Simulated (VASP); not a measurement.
# Nb(100), layer by layer

A slab of 7 layers with Nb(100) faces, not relaxed. Computed with r²SCAN in VASP (a plane-wave cutoff of 300 eV and 12 × 12 × 1 k-points). The curves give the density of states an atom of a layer. Energies come in steps of 0.2 eV.

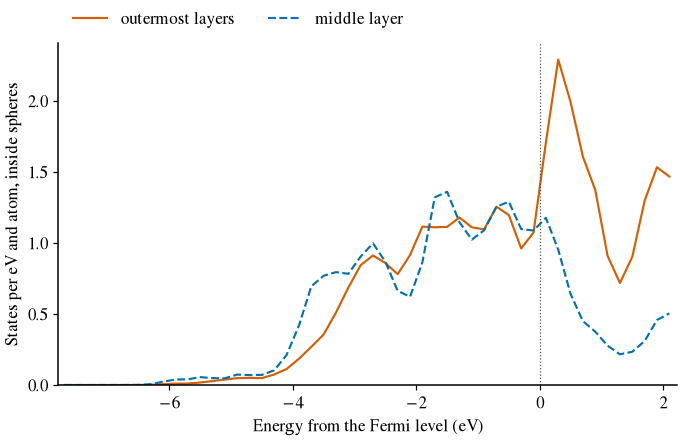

On average between 0 and 1 eV the outermost layers have 1.8 states per eV and atom, the middle layer 0.72. Between −4 and −2 eV the outermost layers have 0.63 states per eV and atom on average, the middle layer 0.75.

Measured cost: 8 min on 2 MPI ranks of Intel Xeon 6975P-C (Granite Rapids), shared host (VASP, SCF, bands and DOS, r2SCAN, Nb, 7 atoms, k-mesh 12×12×1, cutoff 300 eV).
